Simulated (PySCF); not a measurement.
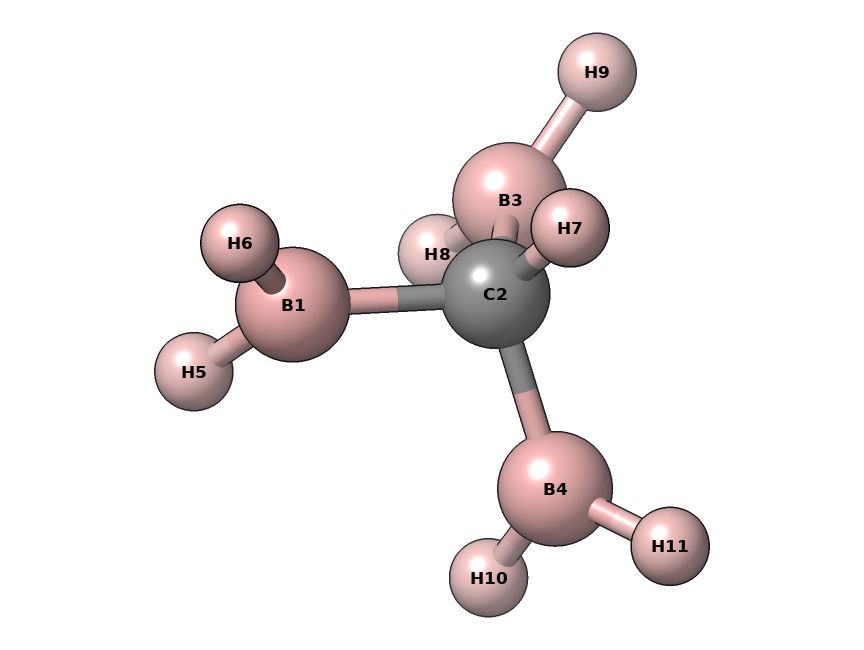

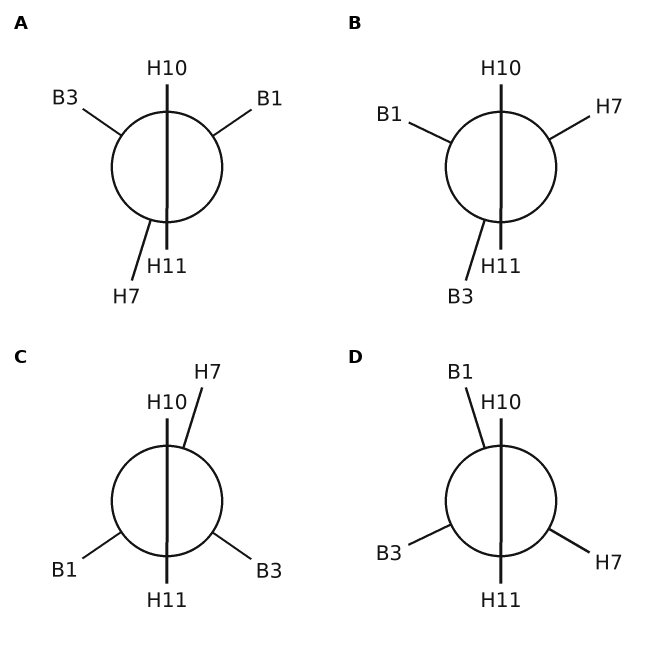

Depth is shown by fading: the farther an atom, the more it takes the colour of the background. Bonds that would overlap in a projection are set slightly apart. The computed structure is the end point of a GFN2-xTB optimisation. No frequency run is at hand to confirm it as a minimum.

> Which Newman projection shows the view along B4–C2, with B4 in front?

A. The torsion angle H10–B4–C2–B1 is 56°, synclinal (gauche).

The TDDFT CAM-B3LYP/def2-SVPD run behind this (11 atoms in its input) took 8.3 s of wall time on one thread of Arm Neoverse V1, with a peak memory of 0.53 GiB. The host was shared with other jobs, which can slow a run.
